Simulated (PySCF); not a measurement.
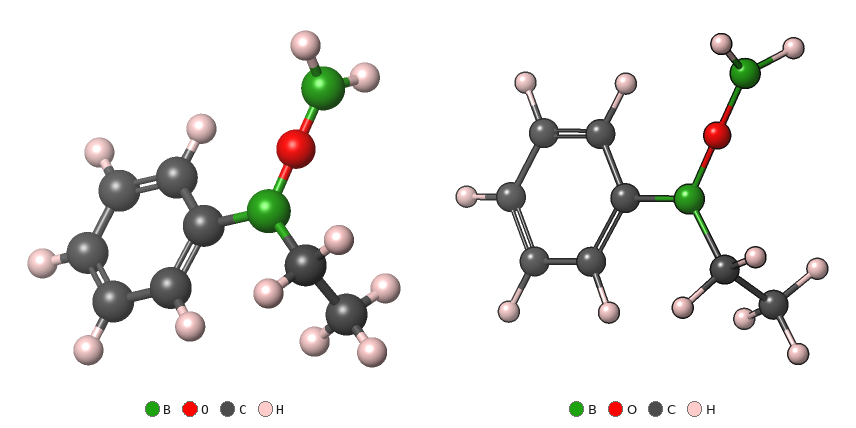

Simulated data, not a measurement (program: PySCF).

The same structure drawn twice, from different directions.

**What is the molecular formula?**

C₈H₁₂B₂O, 23 atoms: 8 carbon, 12 hydrogen, 2 boron and 1 oxygen.

**Name functional groups in it.**

Among them: B–H bond.

**What is its SMILES?**

BOB(CC)c1ccccc1

**Give the symmetry (Schoenflies symbol).**

C1.

The PBE0-D3(BJ)/def2-SVP geometry optimisation behind this (23 atoms in its input) took 5.2 min of wall time on one thread (processor not recorded).
